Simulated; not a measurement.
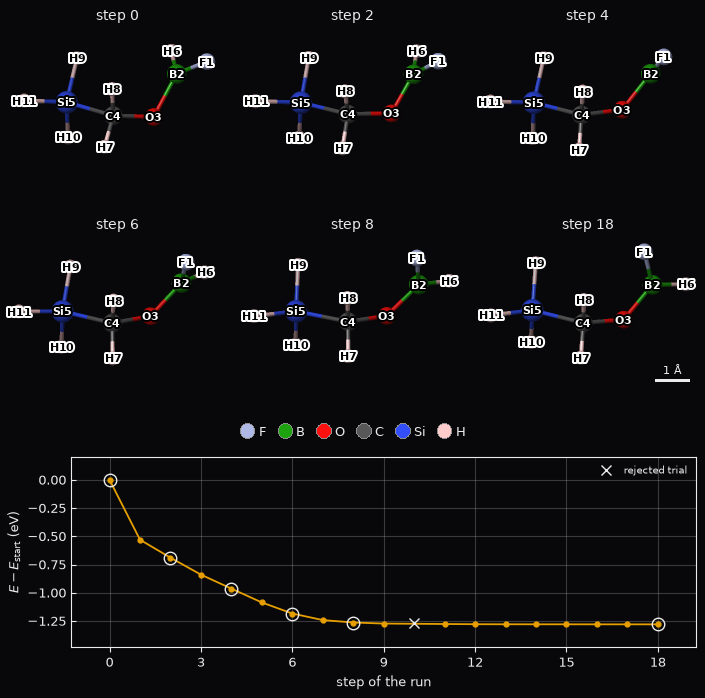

Frames of a relaxation of CH6BFOSi (coarse preliminary run), marked on the history of the run. A ball-and-stick model, seen from a free direction.

The start comes from a force field.

Level of theory: RKS PBE-D4/def2-SVP. Settings: force threshold 0.03 eV/Å; at most 200 steps.

> Describe the path.

Over 17 accepted moves (18 points after the start) the energy falls by 1.280 eV. Largest force component: 4.2 eV/Å at the start, 0.018 eV/Å at the end. The line search rejected the trial step at point 10 of the run, counted from 0. H6 moves most after the best rigid fit: 1.54 Å. Largest moves by element: H 1.54 Å, F 1.15 Å, O 0.29 Å, B 0.18 Å, Si 0.15 Å, C 0.08 Å. Among the contacts that change: F1–B2 1.464 → 1.343 Å, B2–O3 1.462 → 1.353 Å, O3–C4 1.353 → 1.437 Å, Si5–H11 1.445 → 1.505 Å. Bond angles that change, for instance: B2–O3–C4 114.8° → 122.7°, O3–C4–H7 113.0° → 107.7°, C4–Si5–H10 106.2° → 110.0°. Among other motions, groups turn about B2–O3 by about 90°. Cost: 28 s on 4 threads of Arm Neoverse V1, with other jobs on the host. From step 0 to 2: H6 moves most (0.31 Å), energy −0.689 eV. From step 2 to 4: H6 moves most (0.40 Å), energy −0.274 eV. From step 4 to 6: H6 moves most (0.39 Å), energy −0.220 eV. From step 6 to 8: H6 moves most (0.40 Å), energy −0.079 eV. From step 8 to 18: F1 moves most (0.37 Å), energy −0.016 eV.

```tsv
step	E − E(0), eV	largest force component, eV/Å	note
0	0.0000	4.1931	
1	-0.5304	2.5752	
2	-0.6893	1.5228	
3	-0.8395	0.5542	
4	-0.9634	0.7278	
5	-1.0859	0.7319	
6	-1.1839	0.4473	
7	-1.2419	0.1940	
8	-1.2634	0.2294	
9	-1.2728	0.1060	
10	-1.2708	0.2500	rejected
11	-1.2767	0.0447	
12	-1.2785	0.0364	
13	-1.2791	0.0376	
14	-1.2793	0.1036	
15	-1.2793	0.0891	
16	-1.2796	0.0342	
17	-1.2797	0.0157	
18	-1.2798	0.0178
```
